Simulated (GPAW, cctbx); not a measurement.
# How the cutoff changes the density of SiO₂

SiO₂ in the tetragonal space group P4₂/mnm; a = 4.249 Å and c = 2.703 Å. Three structure factors of the conventional cell, by PBE in GPAW, with cutoffs from 250 eV to 750 eV on a 5 × 5 × 7 mesh. The geometry is the one relaxed with PBE.

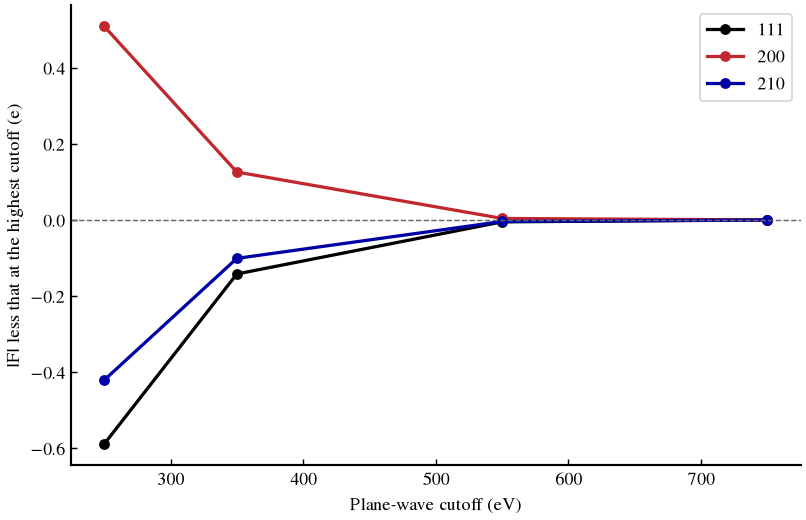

At 250 eV the worst of the three is off by 0.589 e from the last run. From 550 eV on, all three stay within 0.005 e of it. Bonding changes these structure factors by 0.95, 0.74 and 0.64 e, against which the error of the coarsest run isn't small.

Values given without a source come from calculations.

Wall times of the underlying runs (SiO2), on shared hosts:

| program | run | level | atoms | k-mesh | cutoff | hardware | runs | wall time |
| --- | --- | --- | --- | --- | --- | --- | --- | --- |
| GPAW | SCF and density | PBE | 6 | 7×5×5 | 550 eV | 4 MPI ranks of Intel Xeon Platinum 8488C (Sapphire Rapids) | 1 | 8.5 s |
| cctbx | structure factors | – | – | – | – | 1 thread of Intel Xeon Platinum 8488C (Sapphire Rapids) | 2 | 0.22 to 0.23 s each |
| GPAW | SCF and density | PBE | 6 | 7×5×5 | 250 eV | 4 MPI ranks of Intel Xeon Platinum 8488C (Sapphire Rapids) | 1 | 5.1 s |
| GPAW | SCF and density | PBE | 6 | 7×5×5 | 350 eV | 4 MPI ranks of Intel Xeon Platinum 8488C (Sapphire Rapids) | 1 | 5.8 s |
| GPAW | SCF and density | PBE | 6 | 7×5×5 | 750 eV | 4 MPI ranks of Intel Xeon Platinum 8488C (Sapphire Rapids) | 1 | 10 s |

Each time is that of one step. Some steps read the files of earlier runs, which need not all be listed here.
